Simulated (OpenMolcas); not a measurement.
## Run report: CH$_{4}$AlO$_{2}$, energy and gradient calculation (part 1 of 3)

The run: energy and gradient calculation of CH$_{4}$AlO$_{2}$, multiplicity 2. Method and program: HF/3-21G, UHF (OpenMolcas 26.06).

The geometry comes from this level: PBE0-D4/def2-TZVP.

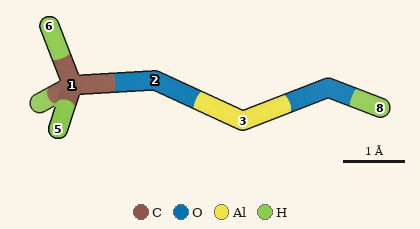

The structure as given in the input (stick view, seen at a tilt; atoms are numbered from 1 in the order of the input). Sticks mark near contacts.

**The input**
```
* CH4AlO2 Hartree-Fock

&GATEWAY
 BasLib = $CurrDir
 Coord = geom.xyz
 Basis = 3-21G
 Group = NoSym

&SEWARD

&SCF
 UHF
 Spin = 2
 Thresholds = 1e-10 1e-07 1e-07 1e-05
 PrOrbitals = 1 2

&ALASKA
```

**File geom.xyz**
```
8

C      0.292700     1.365900    -0.669900
O     -0.035800     0.282500     0.144300
Al    -0.062600    -1.399600     0.093000
O     -0.601900    -2.191900     1.497900
H      0.661200     1.058300    -1.655900
H     -0.585400     2.002400    -0.820800
H      1.070000     1.971500    -0.192500
H     -0.646300    -3.146000     1.548200
```

Hardware: 1 thread of AMD EPYC (Zen 3), 192 GiB of memory available, shared host.

Launch command:
```bash
export MOLCAS_MEM=1860
pymolcas mol.input > mol.log
```

**Log**
```
--- Start Module: gateway ---

                                              &GATEWAY

                       available to each process: 1.9 GB of memory, 1 thread

 Basis Set     1 Label: C.3-21G
 Basis set is read from library:.
 basistype.tbl is not found

 Basis Set     2 Label: O.3-21G
 Basis set is read from library:.
 basistype.tbl is not found

 Basis Set     3 Label: AL.3-21G
 Basis set is read from library:.
 basistype.tbl is not found

 Basis Set     4 Label: O.3-21G
 Basis set is read from library:.
 basistype.tbl is not found

 Basis Set     5 Label: H.3-21G
 Basis set is read from library:.
 basistype.tbl is not found

++    Symmetry information:
      ---------------------

                    Character Table for C1

                             E
                    a        1  x, y, xy, Rz, z, xz, Ry, yz, Rx, I
--

++    Basis set information:
      ----------------------

      Basis set label: C.3-21G.........

      Electronic valence basis set:
      ------------------
      Associated Effective Charge   6.000000 au
      Associated Actual Charge      6.000000 au
      Nuclear Model: Point charge

      Shell  nPrim  nBasis  Cartesian Spherical Contaminant
         s       6       3        X
         p       3       2        X

      Basis set label: O.3-21G.........

      Electronic valence basis set:
      ------------------
      Associated Effective Charge   8.000000 au
      Associated Actual Charge      8.000000 au
      Nuclear Model: Point charge

      Shell  nPrim  nBasis  Cartesian Spherical Contaminant
         s       6       3        X
         p       3       2        X

      Basis set label: AL.3-21G.........

      Electronic valence basis set:
      ------------------
      Associated Effective Charge  13.000000 au
      Associated Actual Charge     13.000000 au
      Nuclear Model: Point charge

      Shell  nPrim  nBasis  Cartesian Spherical Contaminant
         s       9       4        X
         p       6       3        X

      Basis set label: O.3-21G.........

      Electronic valence basis set:
      ------------------
      Associated Effective Charge   8.000000 au
      Associated Actual Charge      8.000000 au
      Nuclear Model: Point charge

      Shell  nPrim  nBasis  Cartesian Spherical Contaminant
         s       6       3        X
         p       3       2        X

      Basis set label: H.3-21G.........

      Electronic valence basis set:
      ------------------
      Associated Effective Charge   1.000000 au
      Associated Actual Charge      1.000000 au
      Nuclear Model: Point charge

      Shell  nPrim  nBasis  Cartesian Spherical Contaminant
         s       3       2        X
--

++    Molecular structure info:
      -------------------------

                    ************************************************
                    **** Cartesian Coordinates / bohr, angstrom ****
                    ************************************************

     Center  Label                x              y              z                     x              y              z
        1      C1               0.553123       2.581177      -1.265928              0.292700       1.365900      -0.669900
        2      O2              -0.067652       0.533848       0.272687             -0.035800       0.282500       0.144300
        3      AL3             -0.118297      -2.644861       0.175745             -0.062600      -1.399600       0.093000
        4      O4              -1.137426      -4.142091       2.830621             -0.601900      -2.191900       1.497900
        5      H5               1.249487       1.999897      -3.129197              0.661200       1.058300      -1.655900
        6      H6              -1.106246       3.783988      -1.551087             -0.585400       2.002400      -0.820800
        7      H7               2.022007       3.725595      -0.363772              1.070000       1.971500      -0.192500
        8      H8              -1.221330      -5.945078       2.925674             -0.646300      -3.146000       1.548200

                    ***************************************
                    *    InterNuclear Distances / bohr    *
                    ***************************************

               1 C1            2 O2            3 AL3           4 O4            5 H5            6 H6
    1 C1       0.000000
    2 O2       2.635195        0.000000
    3 AL3      5.462663        3.180589        0.000000
    4 O4       8.052452        5.436160        3.213828        0.000000
    5 H5       2.072338        3.931536        5.862359        8.884864        0.000000
    6 H6       2.069196        3.868881        6.729642        9.056658        3.350058        0.000000
    7 H7       2.069105        3.867688        6.742009        9.060168        3.349985        3.346504
    8 H8       9.665156        7.095477        4.435113        1.807440       10.290240       10.710246

               7 H7            8 H8
    7 H7       0.000000
    8 H8      10.717351        0.000000

                    *******************************************
                    *    InterNuclear Distances / angstrom    *
                    *******************************************

               1 C1            2 O2            3 AL3           4 O4            5 H5            6 H6
    1 C1       0.000000
    2 O2       1.394485        0.000000
    3 AL3      2.890717        1.683095        0.000000
    4 O4       4.261174        2.876692        1.700685        0.000000
    5 H5       1.096634        2.080479        3.102227        4.701667        0.000000
    6 H6       1.094972        2.047324        3.561173        4.792577        1.772774        0.000000
    7 H7       1.094923        2.046692        3.567718        4.794434        1.772736        1.770894
    8 H8       5.114580        3.754765        2.346961        0.956456        5.445361        5.667618

               7 H7            8 H8
    7 H7       0.000000
    8 H8       5.671378        0.000000

                    **************************************
                    *    Valence Bond Angles / degree    *
                    **************************************
                          Atom centers                 Phi
                      2 O2       1 C1       5 H5       112.72
                      2 O2       1 C1       6 H6       110.07
                      2 O2       1 C1       7 H7       110.02
                      5 H5       1 C1       6 H6       107.98
                      5 H5       1 C1       7 H7       107.98
                      6 H6       1 C1       7 H7       107.93
--

            Nuclear Potential Energy            149.18141852 au

--- Stop Module: gateway /rc=_RC_ALL_IS_WELL_ ---

--- Start Module: seward ---

                                              &SEWARD

                       available to each process: 1.9 GB of memory, 1 thread

               SEWARD will generate:
                  Multipole Moment integrals up to order  2
                  Kinetic Energy integrals
                  Nuclear Attraction integrals (point charge)
                  One-Electron Hamiltonian integrals
                  Velocity integrals
                  Orbital angular momentum around ( -0.1984  -1.2601   0.4940 )
                  Velocity quadrupole around ( -0.1984  -1.2601   0.4940 )
                  Two-Electron Repulsion integrals

                   Integrals are discarded if absolute value <: 1.00E-14
                   Integral cutoff threshold is set to       <: 1.00E-16

            Nuclear Potential Energy            149.18141852 au

      Basis set specifications :
      Symmetry species         a
      Basis functions           48

--- Stop Module: seward /rc=_RC_ALL_IS_WELL_ ---
--- Module seward spent 1 second ---

--- Start Module: scf ---

                                                &SCF

                       available to each process: 1.9 GB of memory, 1 thread

++    Input section:
      --------------

      Header of the integral files:

      Cartesian coordinates in angstrom:
      -----------------------------------------------------
      No.  Label        X            Y            Z
      -----------------------------------------------------
       1   C1         0.29270000   1.36590000  -0.66990000
       2   O2        -0.03580000   0.28250000   0.14430000
       3   AL3       -0.06260000  -1.39960000   0.09300000
       4   O4        -0.60190000  -2.19190000   1.49790000
       5   H5         0.66120000   1.05830000  -1.65590000
       6   H6        -0.58540000   2.00240000  -0.82080000
       7   H7         1.07000000   1.97150000  -0.19250000
       8   H8        -0.64630000  -3.14600000   1.54820000
      -----------------------------------------------------
      Nuclear repulsion energy =  149.18141852
--

++    Orbital specifications:
      -----------------------

      Symmetry species               1
                                     a
      Frozen orbitals                0
      Occupied orbitals alpha       20
      Occupied orbitals beta        19
      Secondary orbitals alpha      28
      Secondary orbitals beta       29
      Deleted orbitals               0
      Total number of orbitals      48
      Number of basis functions     48
--

      Molecular charge                           0.000

++    Optimization specifications:
      ----------------------------

      SCF Algorithm: Conventional USCF
      D(i)-D(i-1) density differences are used
      Number of density matrices in core                 5
      Maximum number of NDDO SCF iterations            400
      Maximum number of HF SCF iterations              400
      Threshold for SCF energy change             1.00E-10
      Threshold for density matrix                1.00E-07
      Threshold for Fock matrix                   1.00E-07
      Threshold for linear dependence             1.00E-09
      Threshold at which DIIS is turned on        1.50E-01
      Maximum depth in the DIIS procedure                5
      Maximum depth in the BFGS Hessian update          30
      Threshold at which QNR/C2DIIS is turned on  7.50E-02
      Threshold for Norm(delta) (QNR/C2DIIS)      1.00E-05
      All orbitals punched on: UHFORB
--

      Input vectors read from INPORB
      Orbital file label: *Guess orbitals

++ Convergence information
                               UHF SCF        iterations: Energy and convergence statistics

Iter     Tot. SCF        One-elec.       Two-elec.     Energy      Max Dij or  Max Fij      DNorm      TNorm      AccCon     Time
         Energy          Energy          Energy        Change      Delta Norm                                                in Sec.
   1  -429.096257765  -894.706825248   316.429148958   0.00E+00    3.65E-01*   1.92E-01*    7.81E+00   1.12E+02   None         0.
   2  -429.436436164  -890.244459663   311.626604975  -3.40E-01*   1.50E-01*   1.01E-01*    2.15E+00   1.11E+02   EDIIS        0.
   3  -429.495954872  -894.058254827   315.380881431  -5.95E-02*   6.23E-02*   4.21E-02*    8.58E-01   1.12E+02   c2DIIS       0.
   4  -429.526724908  -892.529401833   313.821258400  -3.08E-02*   4.97E-02*   7.39E-03*    2.63E-01   1.12E+02   QNRc2DIIS    0.
   5  -429.527355611  -892.591160462   313.882386327  -6.31E-04*   3.95E-02*   3.53E-03*    1.03E-01   1.12E+02   QNRc2DIIS    0.
   6  -429.527494558  -892.547018129   313.838105047  -1.39E-04*   5.16E-03*   9.42E-04*    8.02E-02   1.12E+02   QNRc2DIIS    0.
   7  -429.527503869  -892.567185096   313.858262702  -9.31E-06*   4.22E-03*   2.75E-04*    8.17E-03   1.12E+02   QNRc2DIIS    0.
   8  -429.527506517  -892.564847045   313.855922004  -2.65E-06*   1.70E-03*   1.32E-04*    6.80E-03   1.12E+02   QNRc2DIIS    0.
   9  -429.527506967  -892.562817304   313.853891812  -4.51E-07*   7.00E-04*   4.90E-05*    2.38E-03   1.12E+02   QNRc2DIIS    0.
  10  -429.527507051  -892.563133819   313.854208243  -8.41E-08*   4.13E-04*   1.99E-05*    1.11E-03   1.12E+02   QNRc2DIIS    0.
  11  -429.527507069  -892.563331790   313.854406196  -1.78E-08*   1.16E-04*   1.31E-05*    6.87E-04   1.12E+02   QNRc2DIIS    0.
  12  -429.527507071  -892.563588451   313.854662856  -1.59E-09*   4.46E-05*   1.21E-05*    1.78E-04   1.12E+02   QNRc2DIIS    0.
  13  -429.527507071  -892.563452075   313.854526479  -5.81E-10*   1.36E-05*   1.34E-06*    7.05E-05   1.12E+02   QNRc2DIIS    0.
  14  -429.527507071  -892.563439490   313.854513894  -3.77E-11    9.04E-06    4.18E-07*    2.44E-05   1.12E+02   QNRc2DIIS    0.
  15  -429.527507071  -892.563435841   313.854510245  -7.96E-12    1.79E-06    1.17E-07*    1.53E-05   1.12E+02   QNRc2DIIS    0.
  16  -429.527507071  -892.563435598   313.854510002  -7.96E-13    8.42E-07    3.93E-08     2.71E-06   1.12E+02   QNRc2DIIS    0.

       Convergence after  16 Iterations
--

 *****************************************************************************************************************************
 *                                             SCF/KS-DFT Program, Final results                                             *
 *                                                       Final Results                                                       *
 *****************************************************************************************************************************

::    Total SCF energy                               -429.5275070713
      One-electron energy                            -892.5634355981
      Two-electron energy                             313.8545100023
      Nuclear repulsion energy                        149.1814185245
      Kinetic energy (interpolated)                   428.7262346903
      Virial theorem                                    1.0018689605
      Total spin, S(S+1)                                0.7540164636
      Total spin, S                                     0.5020062193
      Max non-diagonal density matrix element           0.0000003592
      Max non-diagonal Fock matrix element              0.0000000487

      All orbitals with orbital energies smaller than  E(LUMO)+0.5 are printed

++    Molecular orbitals:
      -------------------

      Title: UHF orbitals (alpha)

      Molecular orbitals for symmetry species 1: a

      Basis set list:
        1 C1     1s                 11 O2     1s                 21 AL3    1s                 31 AL3    2pz                41 H5     1s
        2 C1     1s                 12 O2     1s                 22 AL3    1s                 32 O4     1s                 42 H5     1s
        3 C1     1s                 13 O2     2px                23 AL3    2px                33 O4     1s                 43 H6     1s
        4 C1     2px                14 O2     2px                24 AL3    2px                34 O4     1s                 44 H6     1s
        5 C1     2px                15 O2     2py                25 AL3    2px                35 O4     2px                45 H7     1s
        6 C1     2py                16 O2     2py                26 AL3    2py                36 O4     2px                46 H7     1s
        7 C1     2py                17 O2     2pz                27 AL3    2py                37 O4     2py                47 H8     1s
        8 C1     2pz                18 O2     2pz                28 AL3    2py                38 O4     2py                48 H8     1s
        9 C1     2pz                19 AL3    1s                 29 AL3    2pz                39 O4     2pz
       10 O2     1s                 20 AL3    1s                 30 AL3    2pz                40 O4     2pz

  Index Energy  Occupation Coefficients ...

    1  -58.0723    1.0000         19 AL3    1s     ( 0.989),

    2  -20.4101    1.0000         10 O2     1s     ( 0.983),

    3  -20.4069    1.0000         32 O4     1s     ( 0.983),

    4  -11.2113    1.0000          1 C1     1s     ( 0.987),

    5   -4.8801    1.0000         20 AL3    1s     ( 1.011),

    6   -3.1852    1.0000         26 AL3    2py    ( 0.516),    29 AL3    2pz    ( 0.785),

    7   -3.1820    1.0000         23 AL3    2px    ( 0.918),

    8   -3.1804    1.0000         26 AL3    2py    (-0.829),    29 AL3    2pz    ( 0.476),

    9   -1.3077    1.0000         12 O2     1s     ( 0.695),

   10   -1.2844    1.0000         34 O4     1s     ( 0.725),

   11   -0.9087    1.0000          3 C1     1s     ( 0.544),    12 O2     1s     (-0.323),

   12   -0.6618    1.0000          8 C1     2pz    (-0.148),    15 O2     2py    (-0.209),    16 O2     2py    (-0.235),    20 AL3    1s     (-0.147),
                                  21 AL3    1s     ( 0.205),    37 O4     2py    ( 0.275),    38 O4     2py    ( 0.286),    40 O4     2pz    (-0.146),
                                  47 H8     1s     (-0.185),

   13   -0.6272    1.0000          8 C1     2pz    ( 0.229),     9 C1     2pz    ( 0.159),    15 O2     2py    ( 0.229),    16 O2     2py    ( 0.266),
                                  37 O4     2py    ( 0.208),    38 O4     2py    ( 0.214),    41 H5     1s     (-0.166),    42 H5     1s     (-0.143),
                                  47 H8     1s     (-0.134),

   14   -0.6063    1.0000          4 C1     2px    ( 0.311),     5 C1     2px    ( 0.262),    13 O2     2px    ( 0.234),    14 O2     2px    ( 0.252),
                                  43 H6     1s     (-0.176),    45 H7     1s     ( 0.173),

   15   -0.5869    1.0000          6 C1     2py    ( 0.301),     7 C1     2py    ( 0.216),    15 O2     2py    (-0.178),    16 O2     2py    (-0.235),
                                  17 O2     2pz    ( 0.239),    18 O2     2pz    ( 0.275),

   16   -0.5134    1.0000         34 O4     1s     ( 0.234),    39 O4     2pz    ( 0.379),    40 O4     2pz    ( 0.451),

   17   -0.4689    1.0000         35 O4     2px    ( 0.430),    36 O4     2px    ( 0.535),

   18   -0.4422    1.0000         17 O2     2pz    ( 0.323),    18 O2     2pz    ( 0.406),    42 H5     1s     ( 0.254),

   19   -0.4131    1.0000         13 O2     2px    ( 0.380),    14 O2     2px    ( 0.500),

   20   -0.3056    1.0000         22 AL3    1s     ( 0.673),

   21    0.0860    0.0000         25 AL3    2px    ( 0.819),

   22    0.1512    0.0000         28 AL3    2py    ( 1.109),    31 AL3    2pz    (-0.682),

   23    0.2024    0.0000         12 O2     1s     (-0.565),    22 AL3    1s     ( 0.623),    28 AL3    2py    ( 0.690),    31 AL3    2pz    ( 0.750),
                                  34 O4     1s     (-0.490),

   24    0.2816    0.0000          3 C1     1s     (-1.158),    21 AL3    1s     (-1.034),    22 AL3    1s     ( 0.936),

   25    0.3345    0.0000          3 C1     1s     (-1.740),    44 H6     1s     ( 1.132),    46 H7     1s     ( 1.127),

   26    0.3517    0.0000         21 AL3    1s     (-0.842),    22 AL3    1s     ( 1.025),    42 H5     1s     (-1.520),    48 H8     1s     (-0.826),

   27    0.3578    0.0000          5 C1     2px    ( 1.185),    44 H6     1s     ( 1.327),    46 H7     1s     (-1.333),

   28    0.3735    0.0000         24 AL3    2px    (-1.176),    25 AL3    2px    ( 0.886),    44 H6     1s     (-0.609),    46 H7     1s     ( 0.621),
```

The OpenMolcas run behind this (8 atoms in its input) took 4.5 s of wall time on one thread of AMD EPYC 7R43 (Zen 3). The machine was shared with other jobs.
